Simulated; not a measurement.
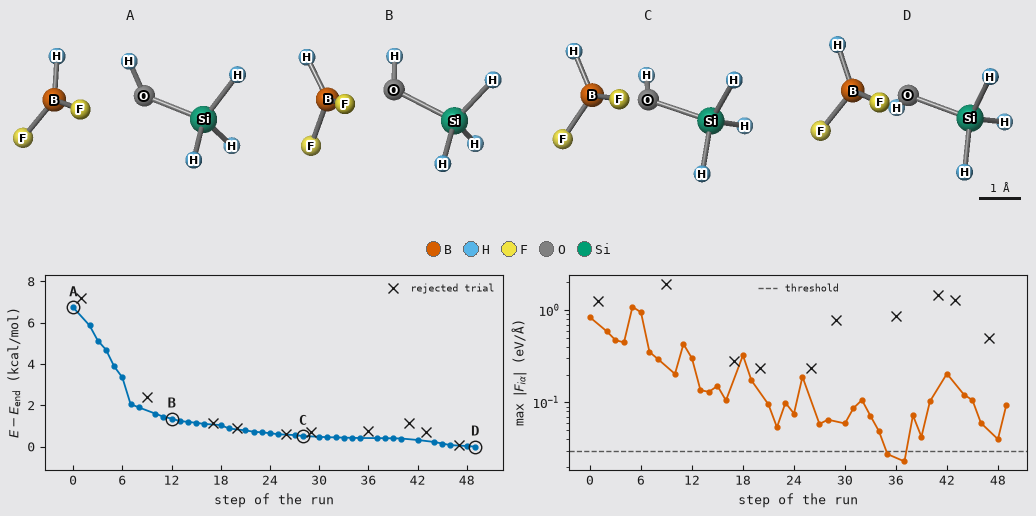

Frames of a relaxation of BSiH5OF2, marked on the history of the run. A ball-and-stick model, seen at a tilt.

The run was meant to prepare an end point of a later path (reaction) calculation, from a guessed geometry; whether the relaxed structure still is that end point isn't judged here.

Level of theory: RKS B3LYP/def2-SVP.

Input file:
```yaml
crystal:
  periodic: [false, false, false]
  atoms:
    - { symbol: B, position_ang: [0.11774, 0.492976, 0.02551] }
    - { symbol: H, position_ang: [0.100251, 0.424612, 1.218397] }
    - { symbol: F, position_ang: [1.223695, 0.803202, -0.618899] }
    - { symbol: F, position_ang: [-0.999795, 0.332965, -0.662077] }
    - { symbol: O, position_ang: [0.171908, -2.031079, 0.673676] }
    - { symbol: Si, position_ang: [-0.745097, -3.206811, -0.104241] }
    - { symbol: H, position_ang: [0.110714, -4.418106, -0.220249] }
    - { symbol: H, position_ang: [-1.979961, -3.528437, 0.673857] }
    - { symbol: H, position_ang: [-1.128134, -2.739857, -1.462911] }
    - { symbol: H, position_ang: [-0.226021, -1.410866, 1.323836] }
basis:
  gaussian: { orbitals: def2-SVP }
hamiltonian:
  xc: b3lyp
relax:
  f_tol: 0.03
  max_steps: 50
```

Command:
```bash
dft run input.yaml --threads 2 --pin off --max-ram 3072MiB --backend cpu --events-out ev --progress --plain --runs-dir out
```

Question: Describe the path.

Answer: The relaxation stopped without meeting its thresholds, so the last structure isn't shown to be converged. It used up its limit of 50 steps. Over 39 accepted moves (49 points after the start) the energy falls by 6.74 kcal/mol. Largest force component: 0.84 eV/Å at the start, 0.095 eV/Å at the end. The line search rejected the trial steps at points 1, 9, 17, 20, 26, 29, 36, 41 and more of the run, counted from 0. The forces were under the threshold at step 35 (counted from 0), but the run went on from there. The largest move after the best rigid fit is that of H10, 1.54 Å. By element the largest moves are H 1.54 Å, B 0.58 Å, F 0.57 Å, O 0.37 Å, Si 0.32 Å. Some distances before and after: B1–O5 2.607 → 1.774 Å, O5–Si6 1.682 → 1.732 Å, B1–F4 1.322 → 1.368 Å, B1–F3 1.317 → 1.357 Å. Bond angles that change, for instance: O5–Si6–H8 111.1° → 106.7°, F3–B1–F4 118.9° → 114.8°, H8–Si6–H9 109.3° → 113.2°. Among other motions, groups turn about O5–Si6 by about 175°. From step 0 to 12: F3 moves most (0.76 Å), energy −5.39 kcal/mol. From step 12 to 28: H atoms move most (0.65 Å), energy −0.84 kcal/mol. From step 28 to 49: H10 moves most (0.75 Å), energy −0.52 kcal/mol.

The B3LYP/def2-SVP relaxation behind this (10 atoms in its input) lasted 2.1 min of wall time on 2 threads of Arm Neoverse V1, with a peak memory of 0.2 GiB. The host was shared, so the time is rough. The program was a development build.
